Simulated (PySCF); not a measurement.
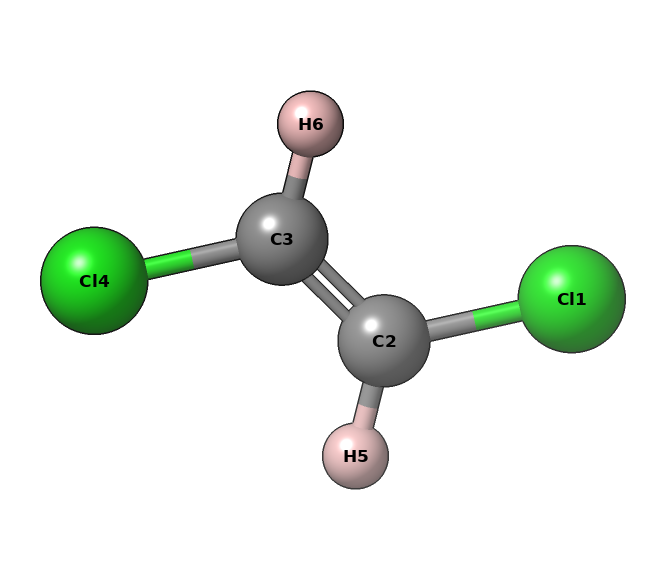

Distant atoms are faded towards the background colour. Computed geometry: PBE0-D3(BJ)/def2-SVP optimisation. No frequency run is at hand to confirm it as a minimum.

Q: Find the stereocentres and stereogenic double bonds.

A: Double bonds: C2=C3.

Q: Assign CIP descriptors.

A: C2=C3: E.

Q: Write the isomeric SMILES.

A: Cl/C=C/Cl

Cost: the PBE0-D3(BJ)/def2-SVP geometry optimisation behind this (6 atoms in its input) took 6.8 s on one thread of Intel Xeon Platinum 8559C, with a peak memory of 0.31 GiB. The host was shared with other jobs, which can slow a run.
